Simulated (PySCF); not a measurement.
**C₄H₁₂SSi₂ (SMILES [SiH3]C1([SiH3])CCSC1): density, localisation and related maps**

The calculation's input:

```
{"job": {"kind": "nmr", "xc": "PBE0", "basis": "pcSseg-1"}, "charge": 0, "multiplicity": 1}
Si    -0.430624     1.777385    -0.550614
C      0.294383     0.054304    -0.130582
Si     2.199276     0.116999     0.026884
C     -0.330310    -0.512294     1.146032
C     -1.789297    -0.829687     0.848650
S     -1.858626    -1.358495    -0.900434
C     -0.100395    -0.950720    -1.198540
H     -0.289207     2.612148     0.643860
H      0.339200     2.318194    -1.671405
H     -1.838900     1.714825    -0.933934
H      2.561176     1.030293     1.109422
H      2.777020     0.556791    -1.241321
H      2.687160    -1.228422     0.342604
H      0.182513    -1.436814     1.431238
H     -0.254779     0.185907     1.981544
H     -2.424928     0.049381     0.956958
H     -2.184009    -1.634621     1.466907
H     -0.010863    -0.570282    -2.214442
H      0.461405    -1.885639    -1.120288
```

Run with:

```sh
OMP_NUM_THREADS=1 python probes_run.py task.json out
```

Geometry: GFN2-xTB.

All numbers below come from PBE0/pcSseg-1, SCF density, gas phase, non-relativistic in PySCF.

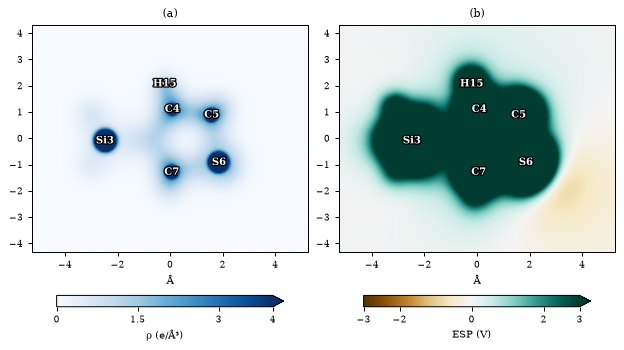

Figure 1. (a) electron density; (b) molecular electrostatic potential on the plane of atoms C5, S6 and C7.

Read the bonding off the picture.

Atoms in the plane: Si, C, S and H.
C–C (1.52 Å): ρ at the midpoint is about 1.6 e/Å³.
C–S (1.83 Å): ρ at the midpoint is about 1.2 e/Å³.
C–H (1.09 Å): ρ is about 2 e/Å³ halfway.
In this plane, outside the dense part of the molecule, the potential is most negative (−0.8 V) near S6.

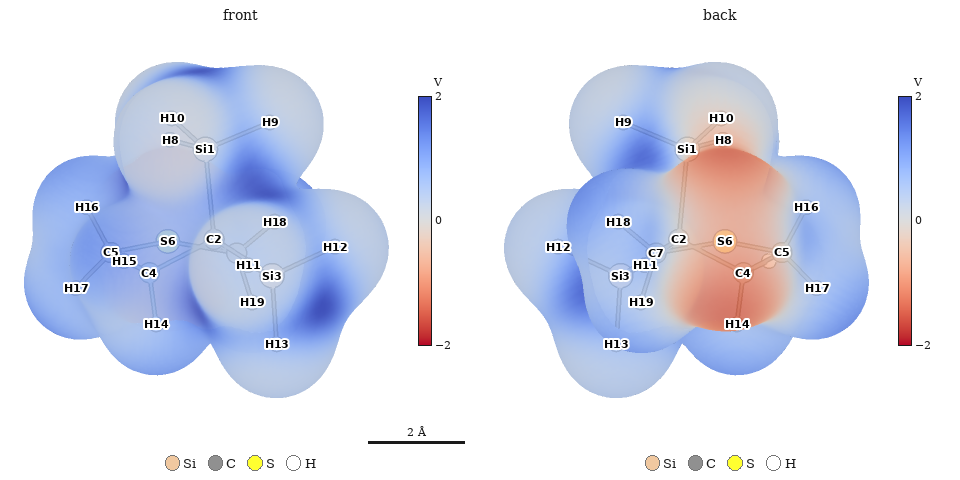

Figure 2. The molecular electrostatic potential painted on the density surface at 0.004 e/bohr³, seen from the front and from behind; the colour scale runs from red (negative) to blue (positive).

Describe the electrostatic potential map.

The most negative region (about −1.3 V) lies over S6, the most positive (about +1.9 V) over Si1 and Si3.

How polar is the molecule by this calculation?

Its dipole moment is 1.57 D.

Cost: the PBE0/pcSseg-1 NMR shielding run behind this (19 atoms in its input) took 71 s of wall time on one thread of Arm Neoverse N1, with a peak memory of 0.87 GiB. The host was shared with other jobs, which can slow a run.
